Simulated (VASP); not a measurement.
# Density of states by layer: Pt(100)

A slab of 7 layers with Pt(100) faces, relaxed. Calculated in VASP with the PBEsol functional (a plane-wave cutoff of 320 eV and 11 × 11 × 1 k-points). The map gives each layer's density of states an atom. Energies come in steps of 0.2 eV.

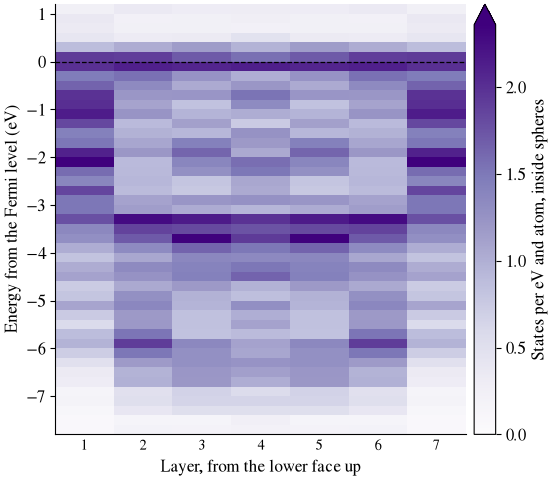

The filled d band is narrower in the outermost layers, with a standard deviation of 1.8 eV against 2.0 eV in the middle. That is what one expects of atoms with fewer neighbours to share electrons with. The centre of the filled d band lies 0.8 eV higher in the outermost layers. The clean Pt(100) surface reconstructs in reality, which this small cell leaves out. Spin–orbit coupling is left out.

The run (VASP, SCF, PBEsol, Pt, 7 atoms, k-mesh 11×11×1, cutoff 320 eV) took 40 s on 4 MPI ranks of AMD EPYC 7R43 (Zen 3), shared host.
